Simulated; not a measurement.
# Band gap of InS/InS (GaSe type multilayer) from density functionals to GW

Aim: the gap of InS/InS (GaSe type multilayer) at several levels of theory on one structure, with the time that each takes.

Method: density functionals, hybrids and G0W0, plane waves, PAW.

### Step 1. Set-up

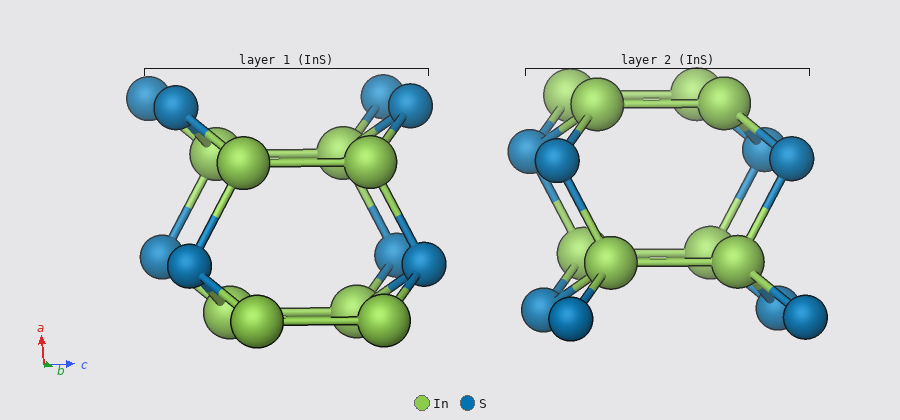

Start, viewed from the side, with the c axis across the page; indium green, sulfur blue. 2×2×1 cells are drawn.

The cell holds 8 atoms: 4 In and 4 S. Its edges and angles: a = 3.879 Å, b = 3.879 Å, c = 49.800 Å, α = 90.0°, β = 90.0°, γ = 120.0°. Regions: layer 1 (InS), 4 atoms (2 In and 2 S); layer 2 (InS), 4 atoms (2 In and 2 S). Vacuum lies along c.

The structure was relaxed with PBE-D3(BJ). At the settings of the band run the largest force is still 0.07 eV/Å. The runs that relaxed it are not among those shown. The Coulomb interaction is cut off across the vacuum.

The logs state that the PAW files were generated under PBE.

### Step 2. PBE on the 6×6×1 mesh

Levels along a band path and on the mesh show where this functional puts the band edges.

This step: DFT, PBE, plane waves, PAW; PAW set soft_1.

File input.yaml:

```yaml
crystal:
  lattice:
    - [3.8785690487, 0.0, 0.0]
    - [-1.9392845244, 3.3589393265, 0.0]
    - [0.0, 0.0, 49.8]
  atoms:
    - { symbol: In, position: [0.3333333333, 0.6666666667, 0.4467354628] }
    - { symbol: In, position: [0.3333333333, 0.6666666667, 0.390549983] }
    - { symbol: S, position: [0.6666666667, 0.3333333333, 0.470502757] }
    - { symbol: S, position: [0.6666666667, 0.3333333333, 0.3666339548] }
    - { symbol: In, position: [0.6666666667, 0.3333333333, 0.609450017] }
    - { symbol: In, position: [0.6666666667, 0.3333333333, 0.5532645372] }
    - { symbol: S, position: [0.3333333333, 0.6666666667, 0.6333660452] }
    - { symbol: S, position: [0.3333333333, 0.6666666667, 0.529497243] }
  periodic: [true, true, false]
kpoints:
  mp_grid: { grid: [6, 6, 1] }
  band_path:
    path:
      - [0, 0, 0]
      - [0.5, 0, 0]
      - [0.3333333333333, 0.3333333333333, 0]
      - [0, 0, 0]
    npoints: 10
hamiltonian:
  xc: pbe
  pseudopotentials: { kind: paw, paw: { folder: soft_1 } }
scf:
  occupations: { method: fermi_dirac, width: 0.02 }
  n_extra_bands: 6
output:
  eigenvalues: true
  forces: true
  stress: true
  write_density: true
  write_potential: true
  elf: true
  volumetric_format: npy
```

The run is started by

```console
$ dft run input.yaml --threads 8 --pin off --max-ram 17510MiB --backend cpu --events-out ev --progress --plain --runs-dir out
```

Numbers of over 12 decimals in the logs are rounded to 6 here.

The log of the run:

```text
scf.n_extra_bands = 6 over 38 filled bands (N_el = 76.0): the run solves 44 bands
Engine: dft, aarch64-unknown-linux-gnu
Pseudopotentials: kind: paw
Pseudopotential: In, paw, valence charge 13, recommended cutoff 420 eV (normal), soft_1/In.paw
Pseudopotential: S, paw, valence charge 6, recommended cutoff 420 eV (normal), soft_1/S.paw
Functional definition: PBE
  parameter kappa = 0.804
  parameter beta = 0.066725
  exchange = pbe_x(kappa = kappa, mu = beta*pi^2/3)
  correlation = pbe_c(beta = beta)
Crystal: 8 atoms, lattice volume = 648.788 Å³
Basis set: ecut = 420 eV, 12815 PW (Γ), exchange–correlation on 54×54×720 points (8 copies of the dense FFT grid, shifted against one another)
Bands: 44, of which v1, the nominal top of the filled ones, is band 38 counted from 1 (37 counted from 0)
Symmetry: 12 space group operations
Space group: P-3m1 (ITA 164), of the structure as read, at distance tolerance 8.7e-5 Å
k-points: 7 of 36
Non-local potential: In, projectors of the file, l = 0: 2, l = 1: 2, l = 2: 2, l = 3: 1
Non-local potential: S, projectors of the file, l = 0: 2, l = 1: 2, l = 2: 1
PAW form: soft (Blöchl's): semilocal exchange-correlation on the pseudo side does not see the compensation charge
PAW one-centre angular grid: In, 590 points (default); XC on 64 Gauss nodes
PAW one-centre angular grid: S, 110 points (default); XC on 64 Gauss nodes
Initial density: superposition of atomic densities (neutral atoms: chi_scale 0, normalization atom)
Initial wavefunctions: pseudopotential atomic-orbital guess
Functional: x = pbe(κ = 0.804, μ = 0.219515), c = pbe(β = 0.066725)
SCF iter   1: F=—  HF=-26005.725623 eV  |F-HF|=—  |Δ(HF+E_count)|=         —  Δρ=2.19e-2  dr2=6.56e0  ethr=3.10e-3  ⟨swp⟩=13.3  Hψ=2009  notcnv=0
preconditioner: auto → Resta (q_TF=auto, 1.908 Å⁻¹)  ε∞=2.0  [insulator: Δε(μ)=1.673 eV  Ē_g=12.651 eV  σ=0.020 eV  W_gap=1.00  n_scr=60 (ndim 8)  ℏωp=12.7 eV  f_vac=0.659  D(μ)=0.00/eV (n_scr^D=0)  ε∞_Penn≈2.0  vacuum switching on, ρ_ref=1.2e-2 e/Å³]
SCF iter   2: F=—  HF=-26004.254574 eV  |F-HF|=—  |Δ(HF+E_count)|=    1.47e0  Δρ=1.05e-2  dr2=1.20e0  ethr=3.10e-3  ⟨swp⟩=5.0  Hψ=837  notcnv=0  defer=14
SCF iter   3: F=—  HF=-26004.099225 eV  |F-HF|=—  |Δ(HF+E_count)|=   1.55e-1  Δρ=5.46e-3  dr2=1.89e-1  ethr=1.57e-3  ⟨swp⟩=4.4  Hψ=674  notcnv=0  defer=14
SCF iter   4: F=—  HF=-26004.097760 eV  |F-HF|=—  |Δ(HF+E_count)|=   1.47e-3  Δρ=2.26e-3  dr2=5.37e-2  ethr=2.49e-4  ⟨swp⟩=3.0  Hψ=517  notcnv=0  defer=14
SCF iter   5: F=—  HF=-26004.103538 eV  |F-HF|=—  |Δ(HF+E_count)|=   5.78e-3  Δρ=1.14e-3  dr2=8.43e-2  ethr=7.06e-5  ⟨swp⟩=4.4  Hψ=632  notcnv=0  defer=14
SCF iter   6: F=—  HF=-26004.094787 eV  |F-HF|=—  |Δ(HF+E_count)|=   8.75e-3  Δρ=2.81e-4  dr2=1.59e-3  ethr=7.06e-5  ⟨swp⟩=3.4  Hψ=406  notcnv=0  defer=14
SCF iter   7: F=—  HF=-26004.095454 eV  |F-HF|=—  |Δ(HF+E_count)|=   6.68e-4  Δρ=2.18e-4  dr2=8.45e-4  ethr=2.09e-6  ⟨swp⟩=3.4  Hψ=850  notcnv=0  defer=14
SCF iter   8: F=—  HF=-26004.095349 eV  |F-HF|=—  |Δ(HF+E_count)|=   1.05e-4  Δρ=1.47e-4  dr2=4.34e-4  ethr=1.11e-6  ⟨swp⟩=1.4  Hψ=332  notcnv=0  defer=14
SCF iter   9: F=—  HF=-26004.095293 eV  |F-HF|=—  |Δ(HF+E_count)|=   5.59e-5  Δρ=2.44e-5  dr2=9.76e-6  ethr=5.71e-7  ⟨swp⟩=2.6  Hψ=585  notcnv=0  defer=14
SCF iter  10: F=—  HF=-26004.095283 eV  |F-HF|=—  |Δ(HF+E_count)|=   1.02e-5  Δρ=5.66e-6  dr2=4.94e-7  ethr=1.28e-8  ⟨swp⟩=3.3  Hψ=779  notcnv=0  defer=14
SCF iter  11: F=-26004.095283 eV  HF=-26004.095283 eV  |F-HF|=4.43e-8  |Δ(HF+E_count)|=   1.21e-7  Δρ=2.00e-6  dr2=6.17e-8  ethr=1.32e-10  ⟨swp⟩=28.6  Hψ=3836  notcnv=0
SCF 1 converged in 11 iterations: F = -26004.095283 eV  dr2 = 6.17e-8
[...]
NSCF: frozen V_eff on 31 k-points
SCF converged after 11 iterations
Free energy (F): -26004.095283 eV
Harris-Foulkes:  -26004.095283 eV  (|F-HF|=4.43e-8)
Internal energy: -26004.095283 eV  (E = F + TS)
E sigma→0 (E₀):  -26004.095283 eV
Fermi energy:    -5.424372 eV
--- Per-component energies (eV) ---
  E_band       = -1194.263379
  E_kinetic    = 1293.930475
  E_local      = -297725.712629  (includes V_loc(G=0)·N_el)
  E_nonlocal   = 1447.255030
  E_hartree    = 147812.605511
  E_xc         = -924.422770
  E_vxc        = -684.439545  (∫ρ·V_xc dr)
  E_paw        = -19273.671591  (= ΣΔE_a)
  E_vpaw       = -1150.465965  (= ΣTr[D̂ρ^β])
  E_aug_tail   = 0.000585  (compensation charges beyond the density's cutoff)
  E_ewald      = 141365.920107
  E_smearing   = -0.000000  (= −TS)
  E_closure    = -0.000000  (closes the sum)
  Σ components = -26004.095283   (vs F -26004.095283, Δ=0.00e0)
--- Forces (eV/Å), atoms counted from 1 ---
  atom   1  In    -0.00000000    -0.00000000    -0.00790460
  atom   2  In     0.00000000    -0.00000000    -0.06788378
  atom   3  S     -0.00000000     0.00000000    -0.01584709
  atom   4  S      0.00000000     0.00000000    -0.07270888
  atom   5  In     0.00000000     0.00000000     0.06788378
  atom   6  In     0.00000000     0.00000000     0.00790460
  atom   7  S     -0.00000000    -0.00000000     0.07270888
  atom   8  S      0.00000000    -0.00000000     0.01584709
  max |Σ_I F_I| component: 2.08e-17 eV/Å
--- 2D stress c σ (N/m, compression-positive) ---
        2.582307      -0.000000       0.000000
       -0.000000       2.582307       0.000000
        0.000000       0.000000       0.000000
  P = ½ c Tr σ = 2.5823 N/m
--- Band table (eV; the first three rows and the last of 7) ---
  k-point 0: bands = [... 34 lower, -7.0532, -7.0532, -6.8132, -6.1533, -4.7335, -4.1851, -3.1717, -3.0871, ... 2 higher]
  k-point 1: bands = [... 34 lower, -7.3568, -7.2942, -6.5514, -6.1543, -3.7968, -3.5717, -2.5451, -2.3974, ... 2 higher]
  k-point 2: bands = [... 34 lower, -7.8168, -7.7298, -6.7239, -6.6327, -3.7974, -3.5594, -3.4835, -3.3468, ... 2 higher]
  k-point 6: bands = [... 34 lower, -7.8590, -7.8590, -7.2214, -7.2214, -3.8141, -3.5634, -2.8782, -2.8782, ... 2 higher]
```

Run time: 6.4 s. Hardware: 8 threads of Arm Neoverse V2, shared host; peak memory 1.5 GiB; 45 s of CPU time.

In the SCF lines HF is the Harris–Foulkes energy and dr2 the Hartree energy of the density residual, in eV; the loop may stop once dr2 is under the threshold and the program's other checks hold. Hψ counts applications of the Hamiltonian.

Numbers from this step:

```yaml
filled_bands: 38
gap: 1.384 eV
valence_top_at: k = (0.100, 0.000, 0.000)
conduction_bottom_at: Γ
least_direct_gap: 1.420 eV
cell_height: 49.80 Å
thickness_between_outer_atoms: 13.28 Å
ionisation_potential_top_face: 6.117 eV
electron_affinity_top_face: 4.733 eV
```

Over mesh and path the gap is 1.384 eV, from k = (0.100, 0.000, 0.000) to k = Γ. The least direct gap found is 1.420 eV, at k = Γ. On the 6×6×1 mesh alone the same run gives 1.420 eV, so that mesh misses an edge of PBE: 1.420 − 1.384 = +0.036 eV.

### Step 3. PBE+SOC on the 6×6×1 mesh

This run has two-component orbitals with spin-orbit coupling.

This step: DFT, PBE with spin-orbit coupling, plane waves, PAW; PAW set soft_1.

Changes to input.yaml since step 2:

```diff
@@ -19,13 +19,16 @@
     path:
-      - [0, 0, 0]
-      - [0.5, 0, 0]
-      - [0.3333333333333, 0.3333333333333, 0]
-      - [0, 0, 0]
-    npoints: 10
+      - [0.0, 0.0, 0.0]
+      - [0.5, 0.0, 0.0]
+      - [0.3333333333, 0.3333333333, 0.0]
+      - [0.1, 0.0, 0.0]
+    npoints: 1
 hamiltonian:
   xc: pbe
-  pseudopotentials: { kind: paw, paw: { folder: soft_1 } }
+  pseudopotentials: { kind: paw_fr, paw: { folder: soft_1 } }
 scf:
-  occupations: { method: fermi_dirac, width: 0.02 }
-  n_extra_bands: 6
+  occupations: { method: fixed }
+  n_extra_bands: 12
+magnetization:
+  noncollinear: true
+  spin_orbit: true
 output:
```

The log of the run:

```text
[...]
non-collinear run that drives no moment, with spin-orbit: no starting moment large enough to seed its density (crystal.atoms[].spin), no starting occupations that ask for one, no magnetisation constraint and no magnetic field, so the semilocal B_xc is pinned to zero
Crystal: 8 atoms, lattice volume = 648.788 Å³
Basis set: ecut = 420 eV, 12815 PW (Γ), exchange–correlation on 54×54×720 points (8 copies of the dense FFT grid, shifted against one another)
Bands: 88, of which v1, the nominal top of the filled ones, is band 76 counted from 1 (75 counted from 0)
Symmetry: 12 space group operations + 12 with time reversal
[...]
k-points: 7 of 36
Projection manifold: j_resolved (fully-relativistic pseudo-atomic orbitals)
[...]
atom   4  S     -0.00000000    -0.00000000    -0.06643521
  atom   5  In     0.00000000    -0.00000000     0.06373571
  atom   6  In     0.00000000     0.00000000     0.01197688
  atom   7  S      0.00000000    -0.00000000     0.06643521
  atom   8  S     -0.00000000    -0.00000000     0.02223079
  max |Σ_I F_I| component: 9.25e-18 eV/Å
--- 2D stress c σ (N/m, compression-positive) ---
        2.491295      -0.000000       0.000000
       -0.000000       2.491295       0.000000
        0.000000       0.000000       0.000000
  P = ½ c Tr σ = 2.4913 N/m
--- Band table (eV; the first three rows and the last of 7) ---
  k-point 0: bands = [... 72 lower, -6.8035, -6.8035, -6.1487, -6.1487, -4.7292, -4.7292, -4.1818, -4.1818, ... 8 higher]
  k-point 1: bands = [... 72 lower, -6.5483, -6.5483, -6.1522, -6.1522, -3.7923, -3.7923, -3.5675, -3.5675, ... 8 higher]
  k-point 2: bands = [... 72 lower, -6.7212, -6.7212, -6.6307, -6.6307, -3.7976, -3.7976, -3.5563, -3.5563, ... 8 higher]
  k-point 6: bands = [... 72 lower, -7.2320, -7.2320, -7.2081, -7.2081, -3.8157, -3.8157, -3.5529, -3.5529, ... 8 higher]
[key lines of the parts left out:]
SCF converged after 11 iterations
Magnetization: |M| = 0.0000 μB,  M = (+0.0000, +0.0000, +0.0000) μB
Free energy (F): -26011.791066 eV
Fermi energy:    -6.148651 eV
```

Elapsed: 29 s, on 8 threads; peak memory 4.5 GiB; 3.7 min of CPU time.

This step gave:

```yaml
gap: 1.385 eV
valence_top_at: k = (0.100, 0.000, 0.000)
conduction_bottom_at: Γ
least_direct_gap: 1.419 eV
cell_height: 49.80 Å
thickness_between_outer_atoms: 13.28 Å
ionisation_potential_top_face: 6.114 eV
electron_affinity_top_face: 4.729 eV
```

Over mesh and listed points the gap is 1.385 eV, from k = (0.100, 0.000, 0.000) to k = Γ. The least direct gap found is 1.419 eV, at k = Γ. On the 6×6×1 mesh alone the same run gives 1.419 eV, so that mesh misses an edge of PBE+SOC: 1.419 − 1.385 = +0.034 eV. PBE+SOC against PBE: 1.385 − 1.384 = +0.001 eV, with the same mesh, set of files (read in its fully relativistic form for the spin-orbit run) and cutoff, and both edges at the same k points. The spin-orbit run sees mesh and listed points alone, so its gap is an upper bound: the coupling can move an edge off these points, and the change over the zone, its sign included where it is small, is not known.

### Step 4. HSE06 on the 3×3×1 mesh

HSE06 mixes in a quarter of exact exchange at short range.

This step: DFT, HSE06, plane waves, PAW; PAW set soft_1.

Changes to input.yaml since step 3:

```diff
@@ -16,3 +16,3 @@
 kpoints:
-  mp_grid: { grid: [6, 6, 1] }
+  mp_grid: { grid: [3, 3, 1] }
   band_path:
@@ -25,14 +25,9 @@
 hamiltonian:
-  xc: pbe
-  pseudopotentials: { kind: paw_fr, paw: { folder: soft_1 } }
+  xc: hse06
+  pseudopotentials: { kind: paw, paw: { folder: soft_1 } }
 scf:
   occupations: { method: fixed }
-  n_extra_bands: 12
-magnetization:
-  noncollinear: true
-  spin_orbit: true
+  n_extra_bands: 6
 output:
   eigenvalues: true
-  forces: true
-  stress: true
   write_density: true
```

The log of the run:

```text
[...]
exact exchange: scf.exx.singularity resolves to wigner_seitz, which cuts the screened interaction at the faces of the exchange supercell's Wigner-Seitz cell, so that each pair interacts once, at the shortest of its separations (the periodic images that this leaves out come, for a point-like exchange hole, to about 0.001 eV on a filled level). The cut falls within the interaction's reach, and what an exchange supercel [...]
[...]
Internal energy: -26021.785460 eV  (E = F + TS)
E sigma→0 (E₀):  -26021.785460 eV
Fermi energy:    -6.625194 eV
[...]
--- Band table (eV) ---
  k-point 0: bands = [... 34 lower, -7.7056, -7.7056, -7.3291, -6.6252, -4.4004, -3.8508, -2.7801, -2.7078, ... 2 higher]
  k-point 1: bands = [... 34 lower, -8.5402, -8.4436, -7.2794, -7.1851, -3.6022, -3.3013, -3.1306, -2.9274, ... 2 higher]
  k-point 2: bands = [... 34 lower, -8.6101, -8.6101, -7.8045, -7.8045, -3.7024, -3.4436, -2.4383, -2.4383, ... 2 higher]
  the weakly bound empty levels are not read free of the cell's end (exact_exchange)
[key lines of the parts left out:]
Free energy (F): -26021.785460 eV
```

It took 60 s on 8 threads; peak memory 6.1 GiB.

Numbers from this step:

```yaml
gap: 2.210 eV
valence_top_at: k = (0.100, 0.000, 0.000)
conduction_bottom_at: Γ
least_direct_gap: 2.225 eV
ionisation_potential_top_face: 6.610 eV
electron_affinity_top_face: 4.400 eV
exact_exchange_fraction: 0.25
```

Over mesh and listed points the gap is 2.210 eV, from k = (0.100, 0.000, 0.000) to k = Γ. The least direct gap found is 2.225 eV, at k = Γ. On the 3×3×1 mesh alone the same run gives 2.225 eV, so that mesh misses an edge of HSE06: 2.225 − 2.210 = +0.015 eV. HSE06 against PBE: 2.210 − 1.384 = +0.826 eV. The runs also differ in mesh (6×6×1 and 3×3×1), so how much of this comes from the functional alone is not known. The program's warnings for this run: xc potential rough in thin density.

(Part 1 of 2 ends here.)

[Paths, hosts, dates, memory and timing lines, banners, echoed tables and standing remarks are left out of the program output.]

[Logs are printed without paths, hosts, clocks, repeated set-up lines and the standing remarks that a program may print on its own settings, such as how far it seeks lower states.]

[Runs of the session that timed out or met a known fault of the program may be left out.]

[Cells called generated may have been cut or substituted from an entry of the Crystallography Open Database or the Materials Project.]

[Hosts, paths, dates, database ids (printed as entryN), source tags and the programs' standing remarks are cut or masked in the printed files.]
